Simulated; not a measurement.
**BSiH2Cl (SMILES B[Si]Cl): the electronic atomisation energy, rung by rung**

BSiH2Cl: 5 atoms, total charge 0, spin state triplet. As SMILES, `B[Si]Cl`. Geometry: relaxed at GFN2-xTB.

Quantity: the electronic atomisation energy, in eV. The values are calculated. Electronic energies at fixed atoms, without zero-point motion or spin-orbit coupling.

```csv
level,kind,program,value (eV),less FCI/STO-3G,CPU time (all runs)
UB3LYP/STO-3G,global hybrid,unnamed code,19.55,+2.75,3.4 s
UPBE0/STO-3G,global hybrid,unnamed code,19.81,+3.01,3.5 s
UCAM-B3LYP/STO-3G,range-separated hybrid,unnamed code,19.55,+2.75,4.2 s
RPA@PBE/STO-3G,RPA,unnamed code,15.40,-1.40,4.5 s
UCCSD(T)/STO-3G,coupled cluster or CI,unnamed code,16.78,-0.02,0.69 s
UCCSDT(Q)/STO-3G,coupled cluster or CI,unnamed code,16.80,0.00,2.9 s
UCCSDT/STO-3G,coupled cluster or CI,unnamed code,16.79,-0.01,2.1 s
FCI/STO-3G,exact in the basis,unnamed code,16.80,0.00,56 s
```

FCI/STO-3G is exact within its basis and frozen core, so for wave-function methods in that basis the difference is their error; functionals converge differently with the basis, so for them it is only a difference. The values span 15.40 to 19.81 eV. All rows use very small basis sets, so none should be taken for the real molecule's value. In so small a basis fixed costs decide the times, and correlated methods can beat functionals. CPU times are rough (shared hosts).

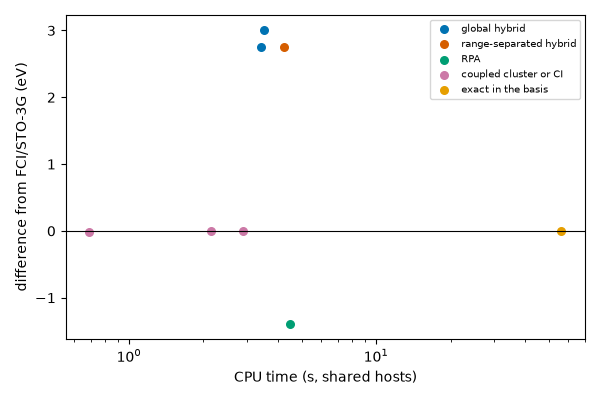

Difference from FCI/STO-3G against processor time, one point a level.

Hardware for the timed run behind this: one thread of Arm Neoverse V1. The machine was shared, and the program was a development build.
